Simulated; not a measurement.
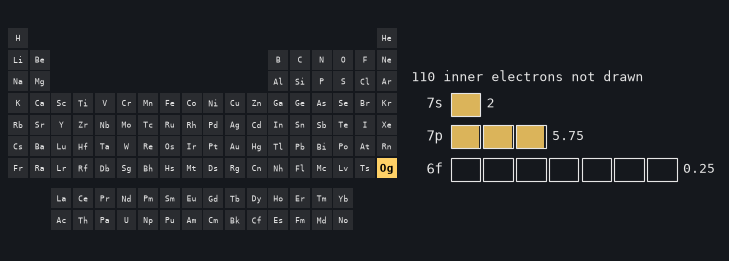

Fig. 1: Left, the place of oganesson in the periodic table; right, the outer shells as the input fills them: a box for each of the 2l + 1 orbitals, shaded by the share of the shell that is filled, with the electron count at the right.

**Run report: Og, atomic calculation**

- system: Og, configuration [Rn] 5f14 6d10 7s2 7p5.75 6f0.25.
- method: scalar-relativistic Kohn-Sham, TASK exchange with Perdew-Wang LDA correlation, spin-unpolarised, spherical densities, finite nucleus (a radial solver)

### What the run reported

| quantity | value |
| --- | --- |
| outcome | not converged |
| total energy | −54163.8844 hartree |
| kinetic energy | 75610.1500 hartree |
| electron–nucleus energy | −147848.0069 hartree |
| Hartree energy | 18822.9705 hartree |
| exchange–correlation energy | −748.998017 hartree |
| SCF iterations | 170 |
| hardware | 1 CPU thread, shared host |
| wall time | 1.9 s |

### What went wrong

The run did not meet its convergence test in 170 iterations, so its last values are not results.

### Input
```
Z 118
configuration [Rn] 5f14 6d10 7s2 7p5.75 6f0.25
relativity scalar-relativistic
functional task,pw
spin unpolarised
nucleus finite rms 6.1352 fm
c 137.035999084
```

Energies in input and log are in hartree, lengths in bohr (the nuclear radius in fm).

The run was one of a batch that the task file lists, launched with:
```bash
python <driver script> task.json out
```

### The program's output
```
1s      1   2.0000       -8193.77211539
2s      1   2.0000       -1717.92754129
2p      1   6.0000       -1235.61181732
3s      1   2.0000        -467.96314529
3p      1   6.0000        -340.10737449
3d      1  10.0000        -271.06854956
4s      1   2.0000        -138.39671527
4p      1   6.0000         -97.03798731
4d      1  10.0000         -70.76906916
4f      1  14.0000         -47.48384970
5s      1   2.0000         -38.55966676
5p      1   6.0000         -24.58218411
5d      1  10.0000         -14.75552626
5f      1  14.0000          -5.88333603
6s      1   2.0000          -8.46478310
6p      1   6.0000          -4.34411508
6d      1  10.0000          -1.45529770
7s      1   2.0000          -1.16669361
7p      1   5.7500          -0.34398920
6f      1   0.2500          -0.00279455
Etot -54163.884374597634
Ekin 75610.15004333101
Encl -147848.00687584732
Eh 18822.970474496542
Exc -748.9980165778688
err 0.00012591509231171366
it 170
```
